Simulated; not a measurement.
**Run report: SiH3F, molecular dynamics (part 1 of 3)**

System: SiH3F.
Method: RKS B3LYP/def2-SVPD.

It belongs to a series of runs on one base structure; here: dynamics from the highest image of the converged band.

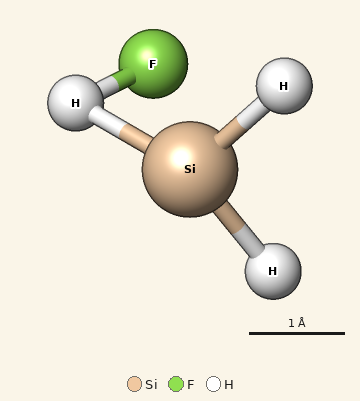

Fig. 1: The input geometry (ball-and-stick view, seen at a tilt).

### Summary

```json
{"quantity": "outcome", "value": "finished"}
{"quantity": "mean temperature over the second half", "value": "854 K"}
{"quantity": "trajectory", "value": "200 steps, 100 fs"}
{"quantity": "ensemble", "value": "nve"}
{"quantity": "temperature in the input", "value": "300.0 K"}
{"quantity": "time step", "value": "0.5 fs"}
{"quantity": "potential energy (last step)", "value": "−10637.3758 eV"}
{"quantity": "mean-field energy (last step)", "value": "−10637.3758 eV"}
{"quantity": "largest force (length of the vector) (last step)", "value": "1.866 eV/Å"}
{"quantity": "hardware", "value": "1 thread of Arm Neoverse V2, 24 GiB of memory available, shared host"}
{"quantity": "wall time", "value": "3.7 min"}
{"quantity": "peak memory", "value": "0.11 GiB"}
```

### Remarks

So short a trajectory is not equilibrated.

### Input file
```yaml
crystal:
  periodic: [false, false, false]
  atoms:
    - { symbol: Si, position_ang: [0.172793, 0.0, -0.413804] }
    - { symbol: F, position_ang: [0.988854, 0.0, 1.443096] }
    - { symbol: H, position_ang: [1.607271, 0.0, 0.470321] }
    - { symbol: H, position_ang: [-0.762909, 1.169832, -0.309957] }
    - { symbol: H, position_ang: [-0.762909, -1.169832, -0.309957] }
basis:
  gaussian: { orbitals: def2-SVPD }
hamiltonian:
  xc: b3lyp
md:
  timestep: 0.5
  n_steps: 200
  ensemble: nve
  temperature: 300.0
  initial_velocities: maxwell_boltzmann
  seed: 10526
```

Launch command:
```bash
dft run input.yaml --threads 1 --pin off --max-ram 2048MiB --backend cpu --events-out ev --progress --plain --runs-dir out
```

### Log
```
Engine: dft, aarch64-unknown-linux-gnu
Functional definition: B3LYP
  parameter a0 = 0.2
  parameter ax = 0.72
  parameter ac = 0.81
  exchange = (1 - a0 - ax)*slater_x + ax*b88_x + a0*exact_x
  correlation = (1 - ac)*vwn_rpa_c + ac*lyp_c
614 factors; their error is unknown
mean field evaluation 1: about -10635.4776 eV, gradient 3.1e1 eV
mean field evaluation 2: about -10627.4436 eV, gradient 7.6e1 eV
mean field evaluation 4: about -10637.1581 eV, gradient 1.8e0 eV
mean field evaluation 8: about -10637.2326 eV, gradient 2.5e-2 eV
mean field -10637.23260736 eV, -390.9110881451 hartree, gradient 4.8e-5 eV, S^2 0.000000; 0 other end points of the search recorded, 0 dependent functions left out
the calculation of the forces begins
reference -10637.23283456 eV, -390.9110964947 hartree; 13, 13 occupied and 58, 58 virtual orbitals, 614 factors
md step     0: t =     0.00 fs  T =   300.0 K  F+E_penalty+E_count = -10637.23260736 eV  E_kin = 0.116334 eV  conserved = -10637.11627336 eV  (26 SCF iters)
these checks for a lower state are left out or cut short: starts, cluster_reference, orbital_swaps, neighbouring_geometries, increment
614 factors; their error is unknown
mean field evaluation 16: about -10637.1655 eV, gradient 7.1e-1 eV
mean field -10637.23109990 eV, -390.9110327471 hartree, gradient 1.1e-5 eV, S^2 0.000000; 0 other end points of the search recorded, 0 dependent functions left out
the calculation of the forces begins
reference -10637.23132713 eV, -390.9110410977 hartree; 13, 13 occupied and 58, 58 virtual orbitals, 614 factors
md step     1: t =     0.50 fs  T =   296.2 K  F+E_penalty+E_count = -10637.23109990 eV  E_kin = 0.114842 eV  conserved = -10637.11625747 eV  (30 SCF iters)
[... from here on the SCF iterations and repeated set-up lines of each step are left out, up to the last step ...]
md step     2: t =     1.00 fs  T =   285.4 K  F+E_penalty+E_count = -10637.22688853 eV  E_kin = 0.110672 eV  conserved = -10637.11621625 eV  (30 SCF iters)
md step     3: t =     1.50 fs  T =   269.4 K  F+E_penalty+E_count = -10637.22061585 eV  E_kin = 0.104459 eV  conserved = -10637.11615646 eV  (30 SCF iters)
md step     4: t =     2.00 fs  T =   250.5 K  F+E_penalty+E_count = -10637.21321945 eV  E_kin = 0.097132 eV  conserved = -10637.11608700 eV  (30 SCF iters)
md step     5: t =     2.50 fs  T =   231.5 K  F+E_penalty+E_count = -10637.20579239 eV  E_kin = 0.089775 eV  conserved = -10637.11601771 eV  (30 SCF iters)
md step     6: t =     3.00 fs  T =   215.2 K  F+E_penalty+E_count = -10637.19942668 eV  E_kin = 0.083469 eV  conserved = -10637.11595800 eV  (30 SCF iters)
md step     7: t =     3.50 fs  T =   204.1 K  F+E_penalty+E_count = -10637.19506574 eV  E_kin = 0.079150 eV  conserved = -10637.11591543 eV  (29 SCF iters)
md step     8: t =     4.00 fs  T =   199.8 K  F+E_penalty+E_count = -10637.19338927 eV  E_kin = 0.077495 eV  conserved = -10637.11589388 eV  (29 SCF iters)
md step     9: t =     4.50 fs  T =   203.4 K  F+E_penalty+E_count = -10637.19474919 eV  E_kin = 0.078855 eV  conserved = -10637.11589409 eV  (29 SCF iters)
md step    10: t =     5.00 fs  T =   214.7 K  F+E_penalty+E_count = -10637.19915754 eV  E_kin = 0.083243 eV  conserved = -10637.11591424 eV  (29 SCF iters)
md step    11: t =     5.50 fs  T =   233.0 K  F+E_penalty+E_count = -10637.20631653 eV  E_kin = 0.090365 eV  conserved = -10637.11595139 eV  (29 SCF iters)
md step    12: t =     6.00 fs  T =   257.0 K  F+E_penalty+E_count = -10637.21566974 eV  E_kin = 0.099666 eV  conserved = -10637.11600329 eV  (30 SCF iters)
md step    13: t =     6.50 fs  T =   284.6 K  F+E_penalty+E_count = -10637.22644978 eV  E_kin = 0.110381 eV  conserved = -10637.11606854 eV  (29 SCF iters)
md step    14: t =     7.00 fs  T =   313.5 K  F+E_penalty+E_count = -10637.23771039 eV  E_kin = 0.121563 eV  conserved = -10637.11614763 eV  (31 SCF iters)
md step    15: t =     7.50 fs  T =   340.7 K  F+E_penalty+E_count = -10637.24834473 eV  E_kin = 0.132105 eV  conserved = -10637.11623971 eV  (30 SCF iters)
md step    16: t =     8.00 fs  T =   363.1 K  F+E_penalty+E_count = -10637.25713022 eV  E_kin = 0.140794 eV  conserved = -10637.11633597 eV  (30 SCF iters)
md step    17: t =     8.50 fs  T =   377.7 K  F+E_penalty+E_count = -10637.26288211 eV  E_kin = 0.146468 eV  conserved = -10637.11641397 eV  (25 SCF iters)
md step    18: t =     9.00 fs  T =   382.6 K  F+E_penalty+E_count = -10637.26480811 eV  E_kin = 0.148374 eV  conserved = -10637.11643388 eV  (31 SCF iters)
md step    19: t =     9.50 fs  T =   378.4 K  F+E_penalty+E_count = -10637.26309685 eV  E_kin = 0.146750 eV  conserved = -10637.11634731 eV  (31 SCF iters)
md step    20: t =    10.00 fs  T =   369.9 K  F+E_penalty+E_count = -10637.25956026 eV  E_kin = 0.143426 eV  conserved = -10637.11613473 eV  (31 SCF iters)
md step    21: t =    10.50 fs  T =   366.1 K  F+E_penalty+E_count = -10637.25780184 eV  E_kin = 0.141951 eV  conserved = -10637.11585127 eV  (31 SCF iters)
md step    22: t =    11.00 fs  T =   378.1 K  F+E_penalty+E_count = -10637.26227448 eV  E_kin = 0.146636 eV  conserved = -10637.11563861 eV  (29 SCF iters)
md step    23: t =    11.50 fs  T =   413.9 K  F+E_penalty+E_count = -10637.27615992 eV  E_kin = 0.160510 eV  conserved = -10637.11564951 eV  (29 SCF iters)
md step    24: t =    12.00 fs  T =   472.6 K  F+E_penalty+E_count = -10637.29920411 eV  E_kin = 0.183281 eV  conserved = -10637.11592305 eV  (30 SCF iters)
md step    25: t =    12.50 fs  T =   543.9 K  F+E_penalty+E_count = -10637.32724450 eV  E_kin = 0.210908 eV  conserved = -10637.11633619 eV  (30 SCF iters)
md step    26: t =    13.00 fs  T =   612.1 K  F+E_penalty+E_count = -10637.35406756 eV  E_kin = 0.237376 eV  conserved = -10637.11669135 eV  (30 SCF iters)
md step    27: t =    13.50 fs  T =   664.0 K  F+E_penalty+E_count = -10637.37434695 eV  E_kin = 0.257498 eV  conserved = -10637.11684921 eV  (30 SCF iters)
md step    28: t =    14.00 fs  T =   693.6 K  F+E_penalty+E_count = -10637.38576112 eV  E_kin = 0.268974 eV  conserved = -10637.11678738 eV  (30 SCF iters)
md step    29: t =    14.50 fs  T =   703.5 K  F+E_penalty+E_count = -10637.38939029 eV  E_kin = 0.272819 eV  conserved = -10637.11657084 eV  (29 SCF iters)
md step    30: t =    15.00 fs  T =   702.6 K  F+E_penalty+E_count = -10637.38876282 eV  E_kin = 0.272469 eV  conserved = -10637.11629370 eV  (30 SCF iters)
md step    31: t =    15.50 fs  T =   702.3 K  F+E_penalty+E_count = -10637.38838613 eV  E_kin = 0.272344 eV  conserved = -10637.11604208 eV  (30 SCF iters)
md step    32: t =    16.00 fs  T =   713.0 K  F+E_penalty+E_count = -10637.39235322 eV  E_kin = 0.276470 eV  conserved = -10637.11588355 eV  (30 SCF iters)
md step    33: t =    16.50 fs  T =   741.1 K  F+E_penalty+E_count = -10637.40323365 eV  E_kin = 0.287366 eV  conserved = -10637.11586774 eV  (30 SCF iters)
md step    34: t =    17.00 fs  T =   787.2 K  F+E_penalty+E_count = -10637.42127275 eV  E_kin = 0.305250 eV  conserved = -10637.11602245 eV  (26 SCF iters)
md step    35: t =    17.50 fs  T =   844.9 K  F+E_penalty+E_count = -10637.44398111 eV  E_kin = 0.327644 eV  conserved = -10637.11633710 eV  (30 SCF iters)
md step    36: t =    18.00 fs  T =   901.7 K  F+E_penalty+E_count = -10637.46640047 eV  E_kin = 0.349674 eV  conserved = -10637.11672618 eV  (29 SCF iters)
md step    37: t =    18.50 fs  T =   942.6 K  F+E_penalty+E_count = -10637.48252565 eV  E_kin = 0.365516 eV  conserved = -10637.11700975 eV  (30 SCF iters)
md step    38: t =    19.00 fs  T =   957.1 K  F+E_penalty+E_count = -10637.48810363 eV  E_kin = 0.371142 eV  conserved = -10637.11696132 eV  (30 SCF iters)
md step    39: t =    19.50 fs  T =   947.6 K  F+E_penalty+E_count = -10637.48394814 eV  E_kin = 0.367469 eV  conserved = -10637.11647939 eV  (30 SCF iters)
md step    40: t =    20.00 fs  T =   932.0 K  F+E_penalty+E_count = -10637.47720280 eV  E_kin = 0.361409 eV  conserved = -10637.11579427 eV  (30 SCF iters)
md step    41: t =    20.50 fs  T =   934.4 K  F+E_penalty+E_count = -10637.47777623 eV  E_kin = 0.362358 eV  conserved = -10637.11541786 eV  (30 SCF iters)
md step    42: t =    21.00 fs  T =   967.8 K  F+E_penalty+E_count = -10637.49100125 eV  E_kin = 0.375306 eV  conserved = -10637.11569568 eV  (31 SCF iters)
md step    43: t =    21.50 fs  T =  1022.2 K  F+E_penalty+E_count = -10637.51283033 eV  E_kin = 0.396403 eV  conserved = -10637.11642722 eV  (30 SCF iters)
md step    44: t =    22.00 fs  T =  1071.8 K  F+E_penalty+E_count = -10637.53268815 eV  E_kin = 0.415612 eV  conserved = -10637.11707611 eV  (31 SCF iters)
md step    45: t =    22.50 fs  T =  1093.1 K  F+E_penalty+E_count = -10637.54114046 eV  E_kin = 0.423864 eV  conserved = -10637.11727650 eV  (30 SCF iters)
md step    46: t =    23.00 fs  T =  1078.8 K  F+E_penalty+E_count = -10637.53535892 eV  E_kin = 0.418326 eV  conserved = -10637.11703317 eV  (30 SCF iters)
md step    47: t =    23.50 fs  T =  1038.5 K  F+E_penalty+E_count = -10637.51928164 eV  E_kin = 0.402716 eV  conserved = -10637.11656545 eV  (30 SCF iters)
md step    48: t =    24.00 fs  T =   991.0 K  F+E_penalty+E_count = -10637.50041062 eV  E_kin = 0.384306 eV  conserved = -10637.11610461 eV  (30 SCF iters)
md step    49: t =    24.50 fs  T =   955.2 K  F+E_penalty+E_count = -10637.48620605 eV  E_kin = 0.370403 eV  conserved = -10637.11580346 eV  (30 SCF iters)
md step    50: t =    25.00 fs  T =   943.4 K  F+E_penalty+E_count = -10637.48156559 eV  E_kin = 0.365828 eV  conserved = -10637.11573789 eV  (30 SCF iters)
md step    51: t =    25.50 fs  T =   958.3 K  F+E_penalty+E_count = -10637.48753756 eV  E_kin = 0.371613 eV  conserved = -10637.11592451 eV  (30 SCF iters)
md step    52: t =    26.00 fs  T =   992.1 K  F+E_penalty+E_count = -10637.50104815 eV  E_kin = 0.384725 eV  conserved = -10637.11632335 eV  (26 SCF iters)
md step    53: t =    26.50 fs  T =  1028.5 K  F+E_penalty+E_count = -10637.51562937 eV  E_kin = 0.398814 eV  conserved = -10637.11681509 eV  (30 SCF iters)
md step    54: t =    27.00 fs  T =  1047.7 K  F+E_penalty+E_count = -10637.52345611 eV  E_kin = 0.406278 eV  conserved = -10637.11717837 eV  (30 SCF iters)
md step    55: t =    27.50 fs  T =  1036.0 K  F+E_penalty+E_count = -10637.51888359 eV  E_kin = 0.401742 eV  conserved = -10637.11714166 eV  (30 SCF iters)
md step    56: t =    28.00 fs  T =   995.2 K  F+E_penalty+E_count = -10637.50251012 eV  E_kin = 0.385931 eV  conserved = -10637.11657865 eV  (30 SCF iters)
md step    57: t =    28.50 fs  T =   946.4 K  F+E_penalty+E_count = -10637.48277318 eV  E_kin = 0.367014 eV  conserved = -10637.11575938 eV  (30 SCF iters)
md step    58: t =    29.00 fs  T =   919.1 K  F+E_penalty+E_count = -10637.47169065 eV  E_kin = 0.356395 eV  conserved = -10637.11529536 eV  (30 SCF iters)
md step    59: t =    29.50 fs  T =   929.3 K  F+E_penalty+E_count = -10637.47596769 eV  E_kin = 0.360373 eV  conserved = -10637.11559457 eV  (30 SCF iters)
md step    60: t =    30.00 fs  T =   966.6 K  F+E_penalty+E_count = -10637.49121942 eV  E_kin = 0.374813 eV  conserved = -10637.11640622 eV  (30 SCF iters)
md step    61: t =    30.50 fs  T =  1001.6 K  F+E_penalty+E_count = -10637.50549443 eV  E_kin = 0.388394 eV  conserved = -10637.11710031 eV  (30 SCF iters)
md step    62: t =    31.00 fs  T =  1008.5 K  F+E_penalty+E_count = -10637.50834017 eV  E_kin = 0.391063 eV  conserved = -10637.11727743 eV  (29 SCF iters)
md step    63: t =    31.50 fs  T =   979.7 K  F+E_penalty+E_count = -10637.49689361 eV  E_kin = 0.379919 eV  conserved = -10637.11697419 eV  (30 SCF iters)
md step    64: t =    32.00 fs  T =   926.4 K  F+E_penalty+E_count = -10637.47569008 eV  E_kin = 0.359237 eV  conserved = -10637.11645281 eV  (29 SCF iters)
md step    65: t =    32.50 fs  T =   868.7 K  F+E_penalty+E_count = -10637.45283895 eV  E_kin = 0.336870 eV  conserved = -10637.11596847 eV  (30 SCF iters)
md step    66: t =    33.00 fs  T =   826.1 K  F+E_penalty+E_count = -10637.43601962 eV  E_kin = 0.320339 eV  conserved = -10637.11568039 eV  (30 SCF iters)
md step    67: t =    33.50 fs  T =   810.2 K  F+E_penalty+E_count = -10637.42983515 eV  E_kin = 0.314174 eV  conserved = -10637.11566070 eV  (30 SCF iters)
md step    68: t =    34.00 fs  T =   821.8 K  F+E_penalty+E_count = -10637.43457558 eV  E_kin = 0.318660 eV  conserved = -10637.11591551 eV  (28 SCF iters)
md step    69: t =    34.50 fs  T =   850.4 K  F+E_penalty+E_count = -10637.44613434 eV  E_kin = 0.329751 eV  conserved = -10637.11638307 eV  (29 SCF iters)
md step    70: t =    35.00 fs  T =   877.4 K  F+E_penalty+E_count = -10637.45713091 eV  E_kin = 0.340229 eV  conserved = -10637.11690210 eV  (26 SCF iters)
md step    71: t =    35.50 fs  T =   883.0 K  F+E_penalty+E_count = -10637.45961875 eV  E_kin = 0.342418 eV  conserved = -10637.11720111 eV  (29 SCF iters)
md step    72: t =    36.00 fs  T =   857.1 K  F+E_penalty+E_count = -10637.44935103 eV  E_kin = 0.332353 eV  conserved = -10637.11699773 eV  (31 SCF iters)
md step    73: t =    36.50 fs  T =   808.7 K  F+E_penalty+E_count = -10637.42986676 eV  E_kin = 0.313603 eV  conserved = -10637.11626358 eV  (30 SCF iters)
md step    74: t =    37.00 fs  T =   766.0 K  F+E_penalty+E_count = -10637.41247481 eV  E_kin = 0.297024 eV  conserved = -10637.11545070 eV  (30 SCF iters)
md step    75: t =    37.50 fs  T =   758.3 K  F+E_penalty+E_count = -10637.40929821 eV  E_kin = 0.294062 eV  conserved = -10637.11523613 eV  (30 SCF iters)
md step    76: t =    38.00 fs  T =   793.3 K  F+E_penalty+E_count = -10637.42347507 eV  E_kin = 0.307643 eV  conserved = -10637.11583248 eV  (30 SCF iters)
md step    77: t =    38.50 fs  T =   849.5 K  F+E_penalty+E_count = -10637.44614181 eV  E_kin = 0.329406 eV  conserved = -10637.11673611 eV  (30 SCF iters)
md step    78: t =    39.00 fs  T =   893.1 K  F+E_penalty+E_count = -10637.46361537 eV  E_kin = 0.346329 eV  conserved = -10637.11728668 eV  (29 SCF iters)
md step    79: t =    39.50 fs  T =   902.3 K  F+E_penalty+E_count = -10637.46713428 eV  E_kin = 0.349891 eV  conserved = -10637.11724345 eV  (30 SCF iters)
md step    80: t =    40.00 fs  T =   877.0 K  F+E_penalty+E_count = -10637.45685487 eV  E_kin = 0.340068 eV  conserved = -10637.11678649 eV  (30 SCF iters)
md step    81: t =    40.50 fs  T =   833.7 K  F+E_penalty+E_count = -10637.43952214 eV  E_kin = 0.323299 eV  conserved = -10637.11622302 eV  (30 SCF iters)
md step    82: t =    41.00 fs  T =   794.4 K  F+E_penalty+E_count = -10637.42383772 eV  E_kin = 0.308048 eV  conserved = -10637.11578967 eV  (30 SCF iters)
md step    83: t =    41.50 fs  T =   776.3 K  F+E_penalty+E_count = -10637.41663885 eV  E_kin = 0.301026 eV  conserved = -10637.11561268 eV  (30 SCF iters)
md step    84: t =    42.00 fs  T =   786.6 K  F+E_penalty+E_count = -10637.42074620 eV  E_kin = 0.305013 eV  conserved = -10637.11573272 eV  (30 SCF iters)
md step    85: t =    42.50 fs  T =   820.4 K  F+E_penalty+E_count = -10637.43424534 eV  E_kin = 0.318123 eV  conserved = -10637.11612189 eV  (29 SCF iters)
md step    86: t =    43.00 fs  T =   862.2 K  F+E_penalty+E_count = -10637.45100223 eV  E_kin = 0.334336 eV  conserved = -10637.11666659 eV  (30 SCF iters)
md step    87: t =    43.50 fs  T =   891.0 K  F+E_penalty+E_count = -10637.46264206 eV  E_kin = 0.345507 eV  conserved = -10637.11713552 eV  (30 SCF iters)
md step    88: t =    44.00 fs  T =   889.9 K  F+E_penalty+E_count = -10637.46230331 eV  E_kin = 0.345089 eV  conserved = -10637.11721415 eV  (25 SCF iters)
md step    89: t =    44.50 fs  T =   857.9 K  F+E_penalty+E_count = -10637.44939323 eV  E_kin = 0.332691 eV  conserved = -10637.11670175 eV  (31 SCF iters)
md step    90: t =    45.00 fs  T =   815.9 K  F+E_penalty+E_count = -10637.43221735 eV  E_kin = 0.316396 eV  conserved = -10637.11582141 eV  (29 SCF iters)
md step    91: t =    45.50 fs  T =   796.7 K  F+E_penalty+E_count = -10637.42419571 eV  E_kin = 0.308952 eV  conserved = -10637.11524349 eV  (31 SCF iters)
md step    92: t =    46.00 fs  T =   821.1 K  F+E_penalty+E_count = -10637.43391821 eV  E_kin = 0.318417 eV  conserved = -10637.11550136 eV  (30 SCF iters)
md step    93: t =    46.50 fs  T =   879.7 K  F+E_penalty+E_count = -10637.45752103 eV  E_kin = 0.341136 eV  conserved = -10637.11638530 eV  (29 SCF iters)
md step    94: t =    47.00 fs  T =   939.9 K  F+E_penalty+E_count = -10637.48167426 eV  E_kin = 0.364491 eV  conserved = -10637.11718310 eV  (30 SCF iters)
md step    95: t =    47.50 fs  T =   970.9 K  F+E_penalty+E_count = -10637.49391977 eV  E_kin = 0.376511 eV  conserved = -10637.11740828 eV  (30 SCF iters)
md step    96: t =    48.00 fs  T =   962.1 K  F+E_penalty+E_count = -10637.49017903 eV  E_kin = 0.373094 eV  conserved = -10637.11708458 eV  (30 SCF iters)
md step    97: t =    48.50 fs  T =   924.2 K  F+E_penalty+E_count = -10637.47489975 eV  E_kin = 0.358390 eV  conserved = -10637.11650948 eV  (29 SCF iters)
md step    98: t =    49.00 fs  T =   878.8 K  F+E_penalty+E_count = -10637.45676203 eV  E_kin = 0.340787 eV  conserved = -10637.11597493 eV  (30 SCF iters)
md step    99: t =    49.50 fs  T =   847.0 K  F+E_penalty+E_count = -10637.44409696 eV  E_kin = 0.328437 eV  conserved = -10637.11565967 eV  (30 SCF iters)
md step   100: t =    50.00 fs  T =   841.3 K  F+E_penalty+E_count = -10637.44189138 eV  E_kin = 0.326251 eV  conserved = -10637.11564042 eV  (30 SCF iters)
md step   101: t =    50.50 fs  T =   862.7 K  F+E_penalty+E_count = -10637.45044239 eV  E_kin = 0.334523 eV  conserved = -10637.11591941 eV  (29 SCF iters)
md step   102: t =    51.00 fs  T =   899.8 K  F+E_penalty+E_count = -10637.46533712 eV  E_kin = 0.348917 eV  conserved = -10637.11642047 eV  (30 SCF iters)
md step   103: t =    51.50 fs  T =   933.1 K  F+E_penalty+E_count = -10637.47880142 eV  E_kin = 0.361842 eV  conserved = -10637.11695897 eV  (30 SCF iters)
md step   104: t =    52.00 fs  T =   942.7 K  F+E_penalty+E_count = -10637.48277900 eV  E_kin = 0.365542 eV  conserved = -10637.11723677 eV  (29 SCF iters)
```
